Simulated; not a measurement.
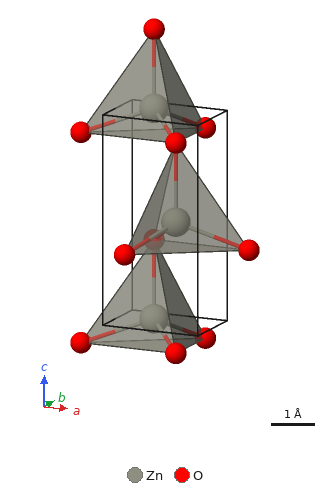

The input geometry (polyhedral view of the cell of the calculation, seen slightly off an axis; polyhedra are completed across the faces of the cell).

**Geometry relaxation of ZnO (part 1 of 2)**

ZnO (P6₃mc, 4 atoms in the cell), computed with DFT, PBE, PAW with the program's default frozen-core files, scalar-relativistic, no spin polarisation.

The structure was built on a prototype by a generator; it need not be a known phase. It belongs to a series of runs on one base structure; here: bulk cell relaxed.

## The input
```yaml
crystal:
  lattice:
    - [3.0550650385, 0.0, 0.0]
    - [-1.5275325192, 2.6457639335, 0.0]
    - [0.0, 0.0, 4.9797560127]
  atoms:
    - { symbol: Zn, position: [0.3333333333, 0.6666666667, 0.0] }
    - { symbol: Zn, position: [0.6666666667, 0.3333333333, 0.5] }
    - { symbol: O, position: [0.3333333333, 0.6666666667, 0.376] }
    - { symbol: O, position: [0.6666666667, 0.3333333333, 0.876] }
kpoints:
  mp_grid: { grid: [12, 12, 7] }
scf:
  occupations: { method: fermi_dirac, width: 0.02 }
hamiltonian:
  xc: pbe
  pseudopotentials: { kind: paw }
output:
  forces: true
  stress: true
  write_density: true
  write_potential: true
  elf: true
  volumetric_format: npy
relax:
  f_tol: 0.005
  max_steps: 40
  cell: {}
```

Hardware: 1 thread of Intel Xeon (Sapphire Rapids), 64 GiB of memory available, shared host.

Command:
```bash
dft run input.yaml --threads 1 --pin off --max-ram 3584MiB --backend cpu --events-out ev --progress --plain --runs-dir out
```

## What the program printed
```
Engine: dft, x86_64-unknown-linux-gnu
Pseudopotentials: kind: paw
Pseudopotential: Zn, paw, valence charge 12, recommended cutoff 420 eV (normal), Zn.paw
Pseudopotential: O, paw, valence charge 6, recommended cutoff 420 eV (normal), O.paw
Functional definition: PBE
  parameter kappa = 0.804
  parameter beta = 0.06672455060314922
  exchange = pbe_x(kappa = kappa, mu = beta*pi^2/3)
  correlation = pbe_c(beta = beta)
Crystal: 4 atoms, lattice volume = 40.251 Å³
Basis set: ecut = 420 eV, 785 PW (Γ), exchange–correlation on 48×48×72 points (8 copies of the dense FFT grid, shifted against one another)
Bands: 22, of which v1, the nominal top of the filled ones, is band 18 counted from 1 (17 counted from 0)
Symmetry: 12 space group operations
Space group: P63mc (ITA 186), of the structure as read, at distance tolerance 3.4e-5 Å
k-points: 76 of 1008 (time reversal used)
Non-local potential: Zn, projectors of the file, l = 0: 2, l = 1: 2, l = 2: 3, l = 3: 1
Non-local potential: O, projectors of the file, l = 0: 2, l = 1: 2, l = 2: 1
PAW form: soft (Blöchl's): semilocal exchange-correlation on the pseudo side does not see the compensation charge
PAW one-centre angular grid: Zn, 590 points (default); XC on 64 Gauss nodes
PAW one-centre angular grid: O, 110 points (default); XC on 64 Gauss nodes
Initial density: superposition of atomic densities (neutral atoms: chi_scale 0, normalization atom), corrected by the library's trained network
Initial wavefunctions: pseudopotential atomic-orbital guess
Functional: x = pbe(κ = 0.804, μ = 0.2195149727645171), c = pbe(β = 0.06672455060314922)
SCF iter   1: F=—  HF=-7772.727783 eV  |F-HF|=—  |Δ(HF+E_count)|=         —  Δρ=1.30e-3  dr2=2.80e-4  ethr=1.77e-3  ⟨swp⟩=6.3  Hψ=7902  notcnv=0
preconditioner: auto → none  [insulator: Δε(μ)=1.018 eV  Ē_g=13.941 eV  σ=0.020 eV  W_gap=1.00  n_scr=10 (ndim 8)  ℏωp=35.1 eV  f_vac=0.014  D(μ)=0.00/eV (n_scr^D=0)  ε∞_Penn≈7.3]
SCF iter   2: F=—  HF=-7772.728835 eV  |F-HF|=—  |Δ(HF+E_count)|=   1.05e-3  Δρ=6.87e-4  dr2=9.73e-5  ethr=7.77e-7  ⟨swp⟩=2.5  Hψ=4133  notcnv=0
SCF iter   3: F=—  HF=-7772.729001 eV  |F-HF|=—  |Δ(HF+E_count)|=   1.66e-4  Δρ=3.20e-4  dr2=9.72e-6  ethr=2.70e-7  ⟨swp⟩=2.0  Hψ=2955  notcnv=0
SCF iter   4: F=—  HF=-7772.729080 eV  |F-HF|=—  |Δ(HF+E_count)|=   7.82e-5  Δρ=8.05e-5  dr2=1.06e-6  ethr=2.70e-8  ⟨swp⟩=2.0  Hψ=3040  notcnv=0
SCF iter   5: F=—  HF=-7772.729079 eV  |F-HF|=—  |Δ(HF+E_count)|=   7.27e-7  Δρ=4.47e-5  dr2=6.55e-7  ethr=2.95e-9  ⟨swp⟩=2.0  Hψ=2886  notcnv=0
SCF iter   6: F=-7772.729079 eV  HF=-7772.729079 eV  |F-HF|=7.62e-9  |Δ(HF+E_count)|=   1.87e-7  Δρ=1.44e-5  dr2=4.31e-8  ethr=2.78e-10  ⟨swp⟩=6.0  Hψ=11251  notcnv=0
SCF 1 converged in 6 iterations: F = -7772.729079 eV  dr2 = 4.31e-8
  greatest PAW one-centre occupation: 0.988 electrons in one spin orbital (limit 2), on the Zn atom at site 1 (counted from 0), in its partial waves of l = 2
relax step   1: F+E_penalty+E_count = -7772.72907861 eV  Δ(F+E_penalty+E_count) = +0.000e0 eV  max|allowed force component| = 2.768e-2 eV/Å  Δτ_max = 0.0000 Å  P = +40.972 GPa  Ω = 40.251 Å³  (6 SCF iters, dr2 threshold 1.00e-7 eV, accepted)
Crystal: 4 atoms, lattice volume = 44.041 Å³
Basis set: ecut = 420 eV, 845 PW (Γ), exchange–correlation on 48×48×72 points (8 copies of the dense FFT grid, shifted against one another)
Initial density: handed on by an earlier stage of this run
Initial wavefunctions: those handed on with the density
iter 1 solved again at ethr=1.59e-4 eV; its pass at ethr=3.10e-3 eV (dr2=5.72e-2 eV) is discarded
SCF iter   1: F=—  HF=-7773.400091 eV  |F-HF|=—  |Δ(HF+E_count)|=         —  Δρ=1.23e-2  dr2=5.55e-2  ethr=1.59e-4  ⟨swp⟩=2.0  Hψ=10756  notcnv=0
preconditioner: auto → Resta (q_TF=auto, 2.638 Å⁻¹)  ε∞=7.5  [insulator: Δε(μ)=0.783 eV  Ē_g=13.187 eV  σ=0.020 eV  W_gap=1.00  n_scr=22 (ndim 8)  ℏωp=33.6 eV  f_vac=0.035  D(μ)=0.00/eV (n_scr^D=0)  ε∞_Penn≈7.5]
SCF iter   2: F=—  HF=-7773.385350 eV  |F-HF|=—  |Δ(HF+E_count)|=   1.47e-2  Δρ=2.87e-3  dr2=2.90e-3  ethr=1.54e-4  ⟨swp⟩=2.0  Hψ=3235  notcnv=0
SCF iter   3: F=—  HF=-7773.385814 eV  |F-HF|=—  |Δ(HF+E_count)|=   4.64e-4  Δρ=1.76e-3  dr2=1.50e-3  ethr=8.06e-6  ⟨swp⟩=2.9  Hψ=2985  notcnv=0
SCF iter   4: F=—  HF=-7773.386560 eV  |F-HF|=—  |Δ(HF+E_count)|=   7.46e-4  Δρ=1.31e-3  dr2=4.45e-4  ethr=4.16e-6  ⟨swp⟩=2.0  Hψ=3192  notcnv=0
SCF iter   5: F=—  HF=-7773.386493 eV  |F-HF|=—  |Δ(HF+E_count)|=   6.65e-5  Δρ=2.45e-4  dr2=1.60e-5  ethr=1.24e-6  ⟨swp⟩=2.0  Hψ=3046  notcnv=0
SCF iter   6: F=—  HF=-7773.386597 eV  |F-HF|=—  |Δ(HF+E_count)|=   1.04e-4  Δρ=4.34e-5  dr2=7.17e-7  ethr=4.45e-8  ⟨swp⟩=2.0  Hψ=3040  notcnv=0
SCF iter   7: F=-7773.386599 eV  HF=-7773.386599 eV  |F-HF|=2.64e-7  |Δ(HF+E_count)|=   1.56e-6  Δρ=2.53e-5  dr2=2.19e-7  ethr=1.11e-9  ⟨swp⟩=9.5  Hψ=12963  notcnv=0
SCF 2 converged in 7 iterations: F = -7773.386599 eV  dr2 = 2.19e-7
  greatest PAW one-centre occupation: 0.987 electrons in one spin orbital (limit 2), on the Zn atom at site 1 (counted from 0), in its partial waves of l = 2
relax step   2: F+E_penalty+E_count = -7773.38659905 eV  Δ(F+E_penalty+E_count) = -6.575e-1 eV  max|allowed force component| = 3.886e-3 eV/Å  Δτ_max = 0.0000 Å  P = +17.743 GPa  Ω = 44.041 Å³  energy of the carried Pulay correction = -1.846e-2 eV  (7 SCF iters, dr2 threshold 4.00e-7 eV, accepted)
Crystal: 4 atoms, lattice volume = 47.450 Å³
Basis set: ecut = 420 eV, 941 PW (Γ), exchange–correlation on 48×48×72 points (8 copies of the dense FFT grid, shifted against one another)
iter 1 solved again at ethr=8.74e-5 eV; its pass at ethr=3.10e-3 eV (dr2=3.15e-2 eV) is discarded
SCF iter   1: F=—  HF=-7773.594213 eV  |F-HF|=—  |Δ(HF+E_count)|=         —  Δρ=8.83e-3  dr2=3.06e-2  ethr=8.74e-5  ⟨swp⟩=1.3  Hψ=10736  notcnv=0
preconditioner: auto → Resta (q_TF=auto, 2.606 Å⁻¹)  ε∞=7.5  [insulator: Δε(μ)=0.704 eV  Ē_g=12.654 eV  σ=0.020 eV  W_gap=1.00  n_scr=22 (ndim 8)  ℏωp=32.3 eV  f_vac=0.047  D(μ)=0.00/eV (n_scr^D=0)  ε∞_Penn≈7.5]
SCF iter   2: F=—  HF=-7773.586261 eV  |F-HF|=—  |Δ(HF+E_count)|=   7.95e-3  Δρ=2.39e-3  dr2=2.04e-3  ethr=8.50e-5  ⟨swp⟩=2.0  Hψ=3235  notcnv=0
SCF iter   3: F=—  HF=-7773.586472 eV  |F-HF|=—  |Δ(HF+E_count)|=   2.11e-4  Δρ=1.45e-3  dr2=1.13e-3  ethr=5.67e-6  ⟨swp⟩=3.0  Hψ=3100  notcnv=0
SCF iter   4: F=—  HF=-7773.586970 eV  |F-HF|=—  |Δ(HF+E_count)|=   4.98e-4  Δρ=1.07e-3  dr2=3.48e-4  ethr=3.14e-6  ⟨swp⟩=2.0  Hψ=3191  notcnv=0
SCF iter   5: F=—  HF=-7773.586964 eV  |F-HF|=—  |Δ(HF+E_count)|=   6.03e-6  Δρ=2.27e-4  dr2=1.62e-5  ethr=9.66e-7  ⟨swp⟩=2.0  Hψ=2888  notcnv=0
SCF iter   6: F=—  HF=-7773.586994 eV  |F-HF|=—  |Δ(HF+E_count)|=   3.01e-5  Δρ=5.19e-5  dr2=9.81e-7  ethr=4.49e-8  ⟨swp⟩=2.0  Hψ=3027  notcnv=0
SCF iter   7: F=-7773.586996 eV  HF=-7773.586995 eV  |F-HF|=2.63e-7  |Δ(HF+E_count)|=   1.80e-6  Δρ=2.29e-5  dr2=1.92e-7  ethr=1.11e-9  ⟨swp⟩=9.7  Hψ=13045  notcnv=0
SCF 3 converged in 7 iterations: F = -7773.586996 eV  dr2 = 1.92e-7
relax step   3: F+E_penalty+E_count = -7773.58699571 eV  Δ(F+E_penalty+E_count) = -2.004e-1 eV  max|allowed force component| = 2.738e-2 eV/Å  Δτ_max = 0.0018 Å  P = +3.268 GPa  Ω = 47.450 Å³  energy of the carried Pulay correction = -3.372e-2 eV  (7 SCF iters, dr2 threshold 4.00e-7 eV, accepted)
Crystal: 4 atoms, lattice volume = 48.297 Å³
Basis set: ecut = 420 eV, 965 PW (Γ), exchange–correlation on 48×48×72 points (8 copies of the dense FFT grid, shifted against one another)
iter 1 solved again at ethr=4.39e-6 eV; its pass at ethr=3.10e-3 eV (dr2=1.58e-3 eV) is discarded
SCF iter   1: F=—  HF=-7773.593359 eV  |F-HF|=—  |Δ(HF+E_count)|=         —  Δρ=1.97e-3  dr2=1.51e-3  ethr=4.39e-6  ⟨swp⟩=2.0  Hψ=10695  notcnv=0
preconditioner: auto → Resta (q_TF=auto, 2.598 Å⁻¹)  ε∞=7.5  [insulator: Δε(μ)=0.742 eV  Ē_g=12.578 eV  σ=0.020 eV  W_gap=1.00  n_scr=22 (ndim 8)  ℏωp=32.1 eV  f_vac=0.038  D(μ)=0.00/eV (n_scr^D=0)  ε∞_Penn≈7.5]
SCF iter   2: F=—  HF=-7773.592953 eV  |F-HF|=—  |Δ(HF+E_count)|=   4.06e-4  Δρ=6.04e-4  dr2=1.21e-4  ethr=4.19e-6  ⟨swp⟩=2.0  Hψ=3145  notcnv=0
SCF iter   3: F=—  HF=-7773.592984 eV  |F-HF|=—  |Δ(HF+E_count)|=   3.08e-5  Δρ=3.54e-4  dr2=6.55e-5  ethr=3.36e-7  ⟨swp⟩=2.5  Hψ=3113  notcnv=0
SCF iter   4: F=—  HF=-7773.593007 eV  |F-HF|=—  |Δ(HF+E_count)|=   2.38e-5  Δρ=2.44e-4  dr2=1.97e-5  ethr=1.82e-7  ⟨swp⟩=2.0  Hψ=2874  notcnv=0
SCF iter   5: F=—  HF=-7773.593007 eV  |F-HF|=—  |Δ(HF+E_count)|=   4.94e-7  Δρ=6.06e-5  dr2=1.24e-6  ethr=5.47e-8  ⟨swp⟩=2.0  Hψ=2888  notcnv=0
SCF iter   6: F=-7773.593009 eV  HF=-7773.593009 eV  |F-HF|=1.42e-7  |Δ(HF+E_count)|=   1.83e-6  Δρ=1.46e-5  dr2=7.91e-8  ethr=1.11e-9  ⟨swp⟩=9.8  Hψ=13761  notcnv=0
SCF 4 converged in 6 iterations: F = -7773.593009 eV  dr2 = 7.91e-8
  greatest PAW one-centre occupation: 0.987 electrons in one spin orbital (limit 2), on the Zn atom at site 0 (counted from 0), in its partial waves of l = 2
relax step   4: F+E_penalty+E_count = -7773.59300881 eV  Δ(F+E_penalty+E_count) = -6.013e-3 eV  max|allowed force component| = 2.677e-2 eV/Å  Δτ_max = 0.0016 Å  P = +0.330 GPa  Ω = 48.297 Å³  energy of the carried Pulay correction = -3.732e-2 eV  (6 SCF iters, dr2 threshold 4.00e-7 eV, accepted)
Crystal: 4 atoms, lattice volume = 48.397 Å³
iter 1 solved again at ethr=3.33e-7 eV; its pass at ethr=3.10e-3 eV (dr2=1.20e-4 eV) is discarded
SCF iter   1: F=—  HF=-7773.592880 eV  |F-HF|=—  |Δ(HF+E_count)|=         —  Δρ=7.53e-4  dr2=1.20e-4  ethr=3.33e-7  ⟨swp⟩=3.2  Hψ=10674  notcnv=0
preconditioner: auto → Resta (q_TF=auto, 2.597 Å⁻¹)  ε∞=7.5  [insulator: Δε(μ)=0.757 eV  Ē_g=12.579 eV  σ=0.020 eV  W_gap=1.00  n_scr=22 (ndim 8)  ℏωp=32.0 eV  f_vac=0.036  D(μ)=0.00/eV (n_scr^D=0)  ε∞_Penn≈7.5]
SCF iter   2: F=—  HF=-7773.592866 eV  |F-HF|=—  |Δ(HF+E_count)|=   1.43e-5  Δρ=3.59e-4  dr2=2.69e-5  ethr=3.33e-7  ⟨swp⟩=2.1  Hψ=2875  notcnv=0
SCF iter   3: F=—  HF=-7773.592859 eV  |F-HF|=—  |Δ(HF+E_count)|=   6.71e-6  Δρ=7.79e-5  dr2=2.40e-6  ethr=7.47e-8  ⟨swp⟩=2.0  Hψ=2666  notcnv=0
SCF iter   4: F=—  HF=-7773.592859 eV  |F-HF|=—  |Δ(HF+E_count)|=   8.96e-8  Δρ=3.21e-5  dr2=3.92e-7  ethr=1.07e-9  ⟨swp⟩=9.1  Hψ=14644  notcnv=0
SCF iter   5: F=-7773.592859 eV  HF=-7773.592859 eV  |F-HF|=2.60e-7  |Δ(HF+E_count)|=   3.01e-7  Δρ=2.52e-5  dr2=2.29e-7  ethr=1.07e-9  ⟨swp⟩=9.5  Hψ=12704  notcnv=0
SCF 5 converged in 5 iterations: F = -7773.592859 eV  dr2 = 2.29e-7
  Residual-converged pass: ⟨swp⟩=1.1  Hψ=1980  notcnv=0  max |occ|·‖R‖ = 7.1e-9 eV (tolerance 1.0e-8 eV)  dr2=2.29e-7  dr2_onsite=1.41e-7  max |Δocc| = 3.0e-19
relax step   5: F+E_penalty+E_count = -7773.59285898 eV  Δ(F+E_penalty+E_count) = +1.498e-4 eV  max|allowed force component| = 4.612e-3 eV/Å  Δτ_max = 0.0029 Å  P = -0.003 GPa  Ω = 48.397 Å³  energy of the carried Pulay correction = -3.775e-2 eV  (5 SCF iters, dr2 threshold 3.85e-7 eV, accepted)
Initial wavefunctions: pseudopotential atomic-orbital guess (no wavefunctions were taken with the density)
iter 1 solved again at ethr=2.78e-6 eV; its pass at ethr=3.10e-3 eV (dr2=9.99e-4 eV) is discarded
SCF iter   1: F=—  HF=-7773.671848 eV  |F-HF|=—  |Δ(HF+E_count)|=         —  Δρ=3.27e-3  dr2=7.54e-4  ethr=2.78e-6  ⟨swp⟩=2.2  Hψ=10736  notcnv=0
preconditioner: auto → Resta (q_TF=auto, 2.597 Å⁻¹)  ε∞=7.5  [insulator: Δε(μ)=0.777 eV  Ē_g=12.585 eV  σ=0.020 eV  W_gap=1.00  n_scr=22 (ndim 8)  ℏωp=32.0 eV  f_vac=0.035  D(μ)=0.00/eV (n_scr^D=0)  ε∞_Penn≈7.5]
SCF iter   2: F=—  HF=-7773.682431 eV  |F-HF|=—  |Δ(HF+E_count)|=   1.06e-2  Δρ=1.59e-3  dr2=2.48e-4  ethr=2.10e-6  ⟨swp⟩=2.0  Hψ=3342  notcnv=0
SCF iter   3: F=—  HF=-7773.685388 eV  |F-HF|=—  |Δ(HF+E_count)|=   2.96e-3  Δρ=7.30e-4  dr2=3.24e-5  ethr=6.89e-7  ⟨swp⟩=2.0  Hψ=2878  notcnv=0
SCF iter   4: F=—  HF=-7773.686167 eV  |F-HF|=—  |Δ(HF+E_count)|=   7.79e-4  Δρ=1.48e-4  dr2=5.08e-6  ethr=9.00e-8  ⟨swp⟩=2.0  Hψ=3040  notcnv=0
SCF iter   5: F=—  HF=-7773.686161 eV  |F-HF|=—  |Δ(HF+E_count)|=   6.08e-6  Δρ=2.71e-5  dr2=9.52e-8  ethr=1.41e-8  ⟨swp⟩=2.0  Hψ=2888  notcnv=0
SCF iter   6: F=—  HF=-7773.686163 eV  |F-HF|=—  |Δ(HF+E_count)|=   2.32e-6  Δρ=1.53e-5  dr2=8.76e-8  ethr=2.64e-10  ⟨swp⟩=2.0  Hψ=3040  notcnv=0
SCF iter   7: F=—  HF=-7773.686163 eV  |F-HF|=—  |Δ(HF+E_count)|=   1.47e-8  Δρ=2.83e-6  dr2=4.59e-9  ethr=2.43e-10  ⟨swp⟩=2.9  Hψ=3032  notcnv=0
SCF iter   8: F=—  HF=-7773.686163 eV  |F-HF|=—  |Δ(HF+E_count)|=   1.01e-9  Δρ=1.33e-6  dr2=1.11e-9  ethr=1.27e-11  ⟨swp⟩=2.6  Hψ=2973  notcnv=0
SCF iter   9: F=-7773.686163 eV  HF=-7773.686163 eV  |F-HF|=5.46e-12  |Δ(HF+E_count)|=  3.72e-10  Δρ=2.67e-7  dr2=3.80e-11  ethr=1.00e-12  ⟨swp⟩=4.2  Hψ=9120  notcnv=0
SCF 6 converged in 9 iterations: F = -7773.686163 eV  dr2 = 3.80e-11
relax step   6: F+E_penalty+E_count = -7773.68616330 eV  Δ(F+E_penalty+E_count) = -9.330e-2 eV  max|allowed force component| = 1.362e-3 eV/Å  Δτ_max = 0.0000 Å  P = +2.499 GPa  Ω = 48.397 Å³  stress off target by 2.56e0 GPa  SCF on the basis re-selected at this cell (its energy is not comparable with the rows above)  (9 SCF iters)
basis re-selected at this cell: Δ(F+E_penalty+E_count) = -9.330e-2 eV, ΔP = +2.503 GPa vs the last step (what re-selecting the basis moved, of the pressure what is left beyond the Pulay correction that the steps carried, after the strain that the cell walked since its last selection, with what the two solves' SCF thresholds leave and, on support functions, any second-order correction that the steps lacked; it is no measure of the basis error at this ecutwfc). This SCF's stress stands 2.56e0 GPa from its target on what of the cell is left free (relax.cell.stress_tol is 5.00e-2 GPa) and its largest allowed force component is 1.36e-3 eV/Å (relax.f_tol is 5.00e-3 eV/Å): not within both, so this SCF does not close the relaxation
Crystal: 4 atoms, lattice volume = 49.171 Å³
Basis set: ecut = 420 eV, 989 PW (Γ), exchange–correlation on 48×48×72 points (8 copies of the dense FFT grid, shifted against one another)
iter 1 solved again at ethr=3.15e-6 eV; its pass at ethr=3.10e-3 eV (dr2=1.14e-3 eV) is discarded
SCF iter   1: F=—  HF=-7773.689550 eV  |F-HF|=—  |Δ(HF+E_count)|=         —  Δρ=1.61e-3  dr2=1.09e-3  ethr=3.15e-6  ⟨swp⟩=1.0  Hψ=8565  notcnv=0
preconditioner: auto → Resta (q_TF=auto, 2.590 Å⁻¹)  ε∞=7.5  [insulator: Δε(μ)=0.732 eV  Ē_g=12.460 eV  σ=0.020 eV  W_gap=1.00  n_scr=22 (ndim 8)  ℏωp=31.8 eV  f_vac=0.044  D(μ)=0.00/eV (n_scr^D=0)  ε∞_Penn≈7.5]
SCF iter   2: F=—  HF=-7773.689261 eV  |F-HF|=—  |Δ(HF+E_count)|=   2.89e-4  Δρ=4.95e-4  dr2=9.91e-5  ethr=3.03e-6  ⟨swp⟩=2.0  Hψ=2941  notcnv=0
SCF iter   3: F=—  HF=-7773.689291 eV  |F-HF|=—  |Δ(HF+E_count)|=   3.04e-5  Δρ=3.01e-4  dr2=5.47e-5  ethr=2.75e-7  ⟨swp⟩=2.6  Hψ=2946  notcnv=0
SCF iter   4: F=—  HF=-7773.689304 eV  |F-HF|=—  |Δ(HF+E_count)|=   1.30e-5  Δρ=2.11e-4  dr2=1.46e-5  ethr=1.52e-7  ⟨swp⟩=2.1  Hψ=2882  notcnv=0
SCF iter   5: F=—  HF=-7773.689305 eV  |F-HF|=—  |Δ(HF+E_count)|=   5.93e-7  Δρ=6.03e-5  dr2=1.21e-6  ethr=4.07e-8  ⟨swp⟩=2.0  Hψ=2888  notcnv=0
SCF iter   6: F=-7773.689307 eV  HF=-7773.689306 eV  |F-HF|=1.49e-7  |Δ(HF+E_count)|=   1.66e-6  Δρ=1.13e-5  dr2=5.94e-8  ethr=1.11e-9  ⟨swp⟩=9.0  Hψ=12172  notcnv=0
SCF 7 converged in 6 iterations: F = -7773.689307 eV  dr2 = 5.94e-8
relax step   7: F+E_penalty+E_count = -7773.68930654 eV  Δ(F+E_penalty+E_count) = -3.143e-3 eV  max|allowed force component| = 6.698e-4 eV/Å  Δτ_max = 0.0012 Å  P = +0.341 GPa  Ω = 49.171 Å³  energy of the carried Pulay correction = -3.681e-3 eV  (6 SCF iters, dr2 threshold 4.00e-7 eV, accepted)
Crystal: 4 atoms, lattice volume = 49.297 Å³
iter 1 solved again at ethr=8.78e-8 eV; its pass at ethr=3.10e-3 eV (dr2=3.16e-5 eV) is discarded
SCF iter   1: F=—  HF=-7773.688780 eV  |F-HF|=—  |Δ(HF+E_count)|=         —  Δρ=2.55e-4  dr2=2.86e-5  ethr=8.78e-8  ⟨swp⟩=2.0  Hψ=8377  notcnv=0
preconditioner: auto → Resta (q_TF=auto, 2.589 Å⁻¹)  ε∞=7.5  [insulator: Δε(μ)=0.741 eV  Ē_g=12.455 eV  σ=0.020 eV  W_gap=1.00  n_scr=22 (ndim 8)  ℏωp=31.7 eV  f_vac=0.042  D(μ)=0.00/eV (n_scr^D=0)  ε∞_Penn≈7.5]
SCF iter   2: F=—  HF=-7773.688805 eV  |F-HF|=—  |Δ(HF+E_count)|=   2.58e-5  Δρ=7.90e-5  dr2=2.88e-6  ethr=7.94e-8  ⟨swp⟩=2.0  Hψ=2919  notcnv=0
SCF iter   3: F=—  HF=-7773.688805 eV  |F-HF|=—  |Δ(HF+E_count)|=   1.76e-8  Δρ=5.05e-5  dr2=1.70e-6  ethr=8.61e-10  ⟨swp⟩=8.0  Hψ=12996  notcnv=0
SCF iter   4: F=—  HF=-7773.688806 eV  |F-HF|=—  |Δ(HF+E_count)|=   5.66e-7  Δρ=3.75e-5  dr2=4.87e-7  ethr=4.73e-9  ⟨swp⟩=2.0  Hψ=2888  notcnv=0
SCF iter   5: F=-7773.688806 eV  HF=-7773.688806 eV  |F-HF|=4.75e-8  |Δ(HF+E_count)|=   1.14e-8  Δρ=9.94e-6  dr2=3.40e-8  ethr=8.61e-10  ⟨swp⟩=8.1  Hψ=11223  notcnv=0
SCF 8 converged in 5 iterations: F = -7773.688806 eV  dr2 = 3.40e-8
  Residual-converged pass: ⟨swp⟩=1.1  Hψ=1980  notcnv=0  max |occ|·‖R‖ = 7.0e-9 eV (tolerance 1.0e-8 eV)  dr2=3.40e-8  dr2_onsite=1.75e-8  max |Δocc| = 1.4e-18
relax step   8: F+E_penalty+E_count = -7773.68880601 eV  Δ(F+E_penalty+E_count) = +5.005e-4 eV  max|allowed force component| = 1.771e-4 eV/Å  Δτ_max = 0.0000 Å  P = +0.006 GPa  Ω = 49.297 Å³  energy of the carried Pulay correction = -4.318e-3 eV  (5 SCF iters, dr2 threshold 3.10e-7 eV, accepted)
iter 1 solved again at ethr=1.79e-7 eV; its pass at ethr=3.10e-3 eV (dr2=6.46e-5 eV) is discarded
SCF iter   1: F=—  HF=-7773.692510 eV  |F-HF|=—  |Δ(HF+E_count)|=         —  Δρ=3.22e-4  dr2=3.35e-6  ethr=1.79e-7  ⟨swp⟩=3.0  Hψ=11930  notcnv=0
preconditioner: auto → Resta (q_TF=auto, 2.589 Å⁻¹)  ε∞=7.5  [insulator: Δε(μ)=0.744 eV  Ē_g=12.458 eV  σ=0.020 eV  W_gap=1.00  n_scr=22 (ndim 8)  ℏωp=31.7 eV  f_vac=0.041  D(μ)=0.00/eV (n_scr^D=0)  ε∞_Penn≈7.5]
SCF iter   2: F=—  HF=-7773.693017 eV  |F-HF|=—  |Δ(HF+E_count)|=   5.07e-4  Δρ=1.72e-4  dr2=2.05e-6  ethr=9.31e-9  ⟨swp⟩=2.0  Hψ=3040  notcnv=0
SCF iter   3: F=—  HF=-7773.693152 eV  |F-HF|=—  |Δ(HF+E_count)|=   1.35e-4  Δρ=6.75e-5  dr2=1.73e-7  ethr=5.71e-9  ⟨swp⟩=3.0  Hψ=3318  notcnv=0
SCF iter   4: F=—  HF=-7773.693178 eV  |F-HF|=—  |Δ(HF+E_count)|=   2.63e-5  Δρ=9.30e-6  dr2=2.33e-8  ethr=4.80e-10  ⟨swp⟩=2.0  Hψ=3040  notcnv=0
SCF iter   5: F=—  HF=-7773.693178 eV  |F-HF|=—  |Δ(HF+E_count)|=   8.52e-9  Δρ=2.53e-6  dr2=1.07e-9  ethr=6.48e-11  ⟨swp⟩=2.0  Hψ=2891  notcnv=0
SCF iter   6: F=—  HF=-7773.693178 eV  |F-HF|=—  |Δ(HF+E_count)|=   1.39e-8  Δρ=1.23e-6  dr2=4.87e-10  ethr=2.97e-12  ⟨swp⟩=2.0  Hψ=2930  notcnv=0
SCF iter   7: F=—  HF=-7773.693178 eV  |F-HF|=—  |Δ(HF+E_count)|=   4.45e-9  Δρ=2.53e-7  dr2=4.20e-11  ethr=1.35e-12  ⟨swp⟩=2.0  Hψ=2802  notcnv=0
SCF iter   8: F=-7773.693178 eV  HF=-7773.693178 eV  |F-HF|=1.00e-11  |Δ(HF+E_count)|=  6.55e-11  Δρ=8.77e-8  dr2=5.50e-12  ethr=1.00e-12  ⟨swp⟩=5.1  Hψ=7520  notcnv=0
SCF 9 converged in 8 iterations: F = -7773.693178 eV  dr2 = 5.50e-12
relax step   9: F+E_penalty+E_count = -7773.69317818 eV  Δ(F+E_penalty+E_count) = -4.372e-3 eV  max|allowed force component| = 6.567e-5 eV/Å  Δτ_max = 0.0000 Å  P = +0.024 GPa  Ω = 49.297 Å³  stress off target by 2.85e-2 GPa  SCF on the basis re-selected at this cell (its energy is not comparable with the rows above)  (8 SCF iters)
```

The run behind this (4 atoms in its input) took 56 s of wall time on one thread of Intel Xeon Platinum 8488C (Sapphire Rapids). The machine was shared with other jobs. The program was a development build.
